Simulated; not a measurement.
# BGeH₂IS with the probe H: a probe moved round a molecule, part 2 of 2

How does the energy of BGeH₂IS (SMILES I[B]1[S][GeH2]1) with the probe H change over two coordinates at once? A grid of runs gives the map.

UKS PBE-D4/def2-SVPD.

### 8 The map

117 points were computed. Energies in kJ/mol, from molecule and probe far apart, each relaxed in its own basis (no counterpoise correction):

| y of the probe's H atom (Å) ↓, x of the probe's H atom (Å) → | −3.78 | −3.15 | −2.52 | −1.89 | −1.26 | −0.63 | 0.00 | 0.63 | 1.26 | 1.89 | 2.52 | 3.15 | 3.78 |
| --- | --- | --- | --- | --- | --- | --- | --- | --- | --- | --- | --- | --- | --- |
| 2.52 | −1.66 | −1.94 | −1.99 | −1.97 | −2.03 | −2.11 | −2.10 | −2.00 | −1.86 | −1.72 | −1.59 | −1.45 | −1.27 |
| 1.89 | −1.91 | −2.19 | −2.15 | −2.05 | −2.19 | −2.44 | −2.52 | −2.44 | −2.26 | −2.08 | −1.92 | −1.76 | −1.56 |
| 1.26 | −2.01 | −2.28 | −2.25 | −2.18 | −2.41 | −2.74 | −2.86 | −2.76 | −2.57 | −2.35 | −2.17 | −2.00 | −1.79 |
| 0.63 | −1.97 | −2.29 | −2.40 | −2.50 | −2.76 | −3.01 | −3.06 | −2.94 | −2.73 | −2.49 | −2.30 | −2.13 | −1.93 |
| 0.00 | −1.85 | −2.27 | −2.59 | −2.84 | −3.03 | −3.11 | −3.09 | −2.97 | −2.76 | −2.53 | −2.34 | −2.17 | −1.95 |
| −0.63 | −1.68 | −2.15 | −2.57 | −2.85 | −2.97 | −2.96 | −2.94 | −2.88 | −2.70 | −2.47 | −2.28 | −2.10 | −1.87 |
| −1.26 | −1.46 | −1.90 | −2.32 | −2.60 | −2.71 | −2.72 | −2.72 | −2.68 | −2.52 | −2.30 | −2.11 | −1.91 | −1.67 |
| −1.89 | −1.23 | −1.61 | −1.99 | −2.27 | −2.42 | −2.45 | −2.42 | −2.36 | −2.20 | −2.00 | −1.82 | −1.63 | −1.41 |
| −2.52 | −1.01 | −1.32 | −1.65 | −1.91 | −2.05 | −2.09 | −2.05 | −1.94 | −1.80 | −1.63 | −1.46 | −1.29 | −1.11 |

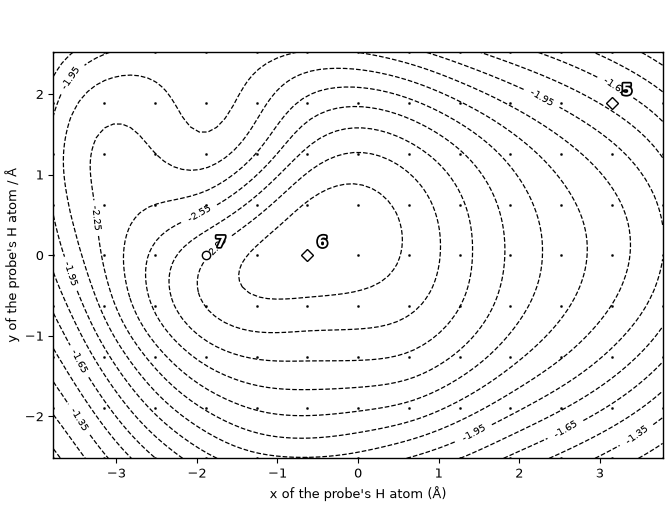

The map; numbers mark the steps of this session that print a point's run. The picture shows contour lines labelled in kJ/mol, dots at the grid points.

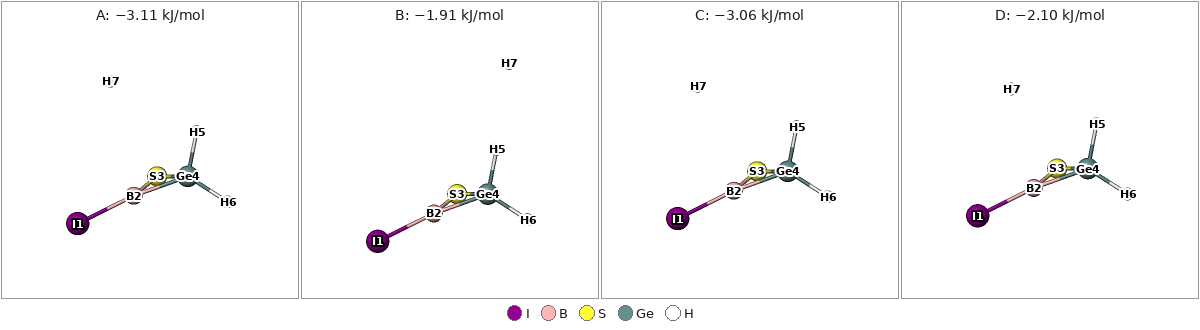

Structures on the grid, at one scale: A at (−0.63 Å, 0.00 Å); B at (−3.78 Å, 1.89 Å); C at (0.00 Å, 0.63 Å); D at (0.00 Å, 2.52 Å).

On the same grid, largest force on an atom (eV/Å):

| y of the probe's H atom (Å) ↓, x of the probe's H atom (Å) → | −3.78 | −3.15 | −2.52 | −1.89 | −1.26 | −0.63 | 0.00 | 0.63 | 1.26 | 1.89 | 2.52 | 3.15 | 3.78 |
| --- | --- | --- | --- | --- | --- | --- | --- | --- | --- | --- | --- | --- | --- |
| 2.52 | 0.013 | 0.014 | 0.011 | 0.008 | 0.008 | 0.013 | 0.016 | 0.016 | 0.015 | 0.013 | 0.012 | 0.011 | 0.009 |
| 1.89 | 0.014 | 0.012 | 0.011 | 0.008 | 0.007 | 0.012 | 0.018 | 0.018 | 0.016 | 0.014 | 0.012 | 0.012 | 0.011 |
| 1.26 | 0.013 | 0.008 | 0.012 | 0.011 | 0.008 | 0.013 | 0.019 | 0.019 | 0.016 | 0.013 | 0.011 | 0.011 | 0.012 |
| 0.63 | 0.013 | 0.009 | 0.008 | 0.009 | 0.011 | 0.017 | 0.020 | 0.019 | 0.015 | 0.011 | 0.010 | 0.010 | 0.012 |
| 0.00 | 0.014 | 0.014 | 0.014 | 0.014 | 0.016 | 0.019 | 0.020 | 0.019 | 0.015 | 0.011 | 0.009 | 0.010 | 0.012 |
| −0.63 | 0.015 | 0.017 | 0.019 | 0.020 | 0.018 | 0.017 | 0.018 | 0.018 | 0.015 | 0.012 | 0.011 | 0.011 | 0.012 |
| −1.26 | 0.013 | 0.017 | 0.018 | 0.019 | 0.016 | 0.015 | 0.016 | 0.017 | 0.017 | 0.014 | 0.013 | 0.012 | 0.012 |
| −1.89 | 0.011 | 0.014 | 0.016 | 0.017 | 0.016 | 0.015 | 0.016 | 0.017 | 0.016 | 0.014 | 0.013 | 0.012 | 0.011 |
| −2.52 | 0.009 | 0.011 | 0.015 | 0.015 | 0.015 | 0.015 | 0.015 | 0.016 | 0.014 | 0.012 | 0.011 | 0.010 | 0.009 |

On the same grid, charge on the probe (e):

```
y of the probe's H atom (Å) ↓, x of the probe's H atom (Å) →  −3.78  −3.15  −2.52  −1.89  −1.26  −0.63   0.00   0.63   1.26   1.89   2.52   3.15   3.78
                                                        2.52  0.008  0.012  0.015  0.015  0.015  0.013  0.012  0.011  0.011  0.011  0.010  0.010  0.009
                                                        1.89  0.010  0.016  0.020  0.020  0.017  0.016  0.015  0.014  0.014  0.014  0.013  0.013  0.011
                                                        1.26  0.012  0.018  0.022  0.022  0.019  0.018  0.017  0.017  0.016  0.016  0.016  0.015  0.013
                                                        0.63  0.011  0.017  0.021  0.021  0.020  0.019  0.019  0.018  0.019  0.018  0.018  0.017  0.015
                                                        0.00  0.010  0.015  0.018  0.019  0.019  0.019  0.019  0.019  0.019  0.019  0.018  0.017  0.015
                                                       −0.63  0.009  0.013  0.016  0.018  0.018  0.018  0.018  0.018  0.018  0.018  0.017  0.016  0.014
                                                       −1.26  0.008  0.011  0.014  0.016  0.017  0.017  0.016  0.016  0.016  0.015  0.015  0.014  0.012
                                                       −1.89  0.007  0.010  0.012  0.014  0.015  0.015  0.014  0.013  0.013  0.012  0.012  0.011  0.010
                                                       −2.52  0.006  0.008  0.010  0.012  0.012  0.012  0.012  0.011  0.010  0.009  0.009  0.008  0.008
```

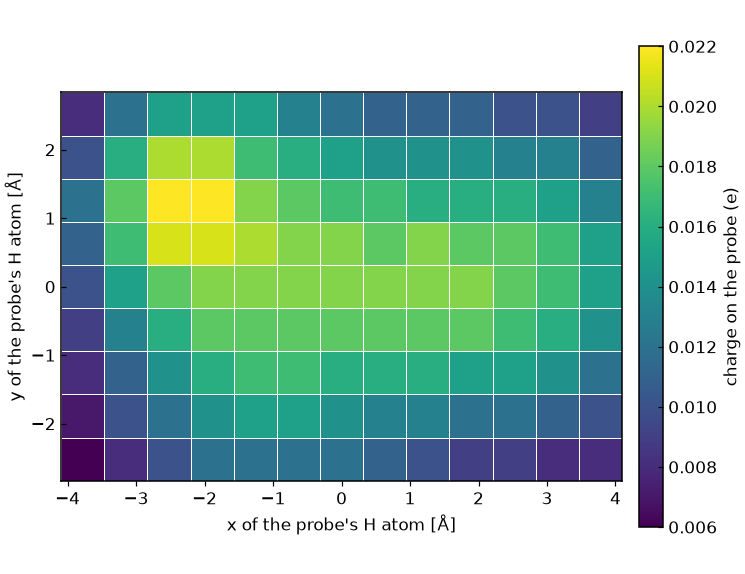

The charge on the probe over the grid. Drawn: one coloured cell a grid point.

### 9 Results

What follows sums up all 2 parts.

| quantity | value |
| --- | --- |
| lowest point | (−0.63 Å, 0.00 Å) [nearest 1 H at 3.32 Å], −3.11 kJ/mol |
| highest computed point | (−3.78 Å, −2.52 Å), 2.10 kJ/mol above the lowest |
| largest force on an atom (eV/Å) | 0.007 at (−1.26 Å, 1.89 Å) to 0.020 at (0.00 Å, 0.63 Å); 0.019 at the lowest point |
| charge on the probe (e) | 0.006 at (−3.78 Å, −2.52 Å) to 0.022 at (−2.52 Å, 1.26 Å); 0.019 at the lowest point |
| time for the whole task | 51 min on 1 thread, shared host |

**Reading.** The lowest computed point is at (−0.63 Å, 0.00 Å) [nearest 1 H at 3.32 Å], −3.11 kJ/mol from molecule and probe far apart, each relaxed in its own basis (no counterpoise correction). The grid is coarse, so the lowest point of the scanned range may lie between grid points; coordinates that were held can hide deeper minima. The grid shows no well of another kind. The highest computed point, (−3.78 Å, −2.52 Å), lies 2.10 kJ/mol above the lowest. Near the minimum the curvatures are about 0.0026 and 0.0068 eV/Å² along the soft and the stiff direction. No counterpoise correction was made, so wells between separate parts tend to come out somewhat too deep.

Hardware used for the timed run behind this: one thread of Arm Neoverse N1. The machine was shared, and the program was a development build.
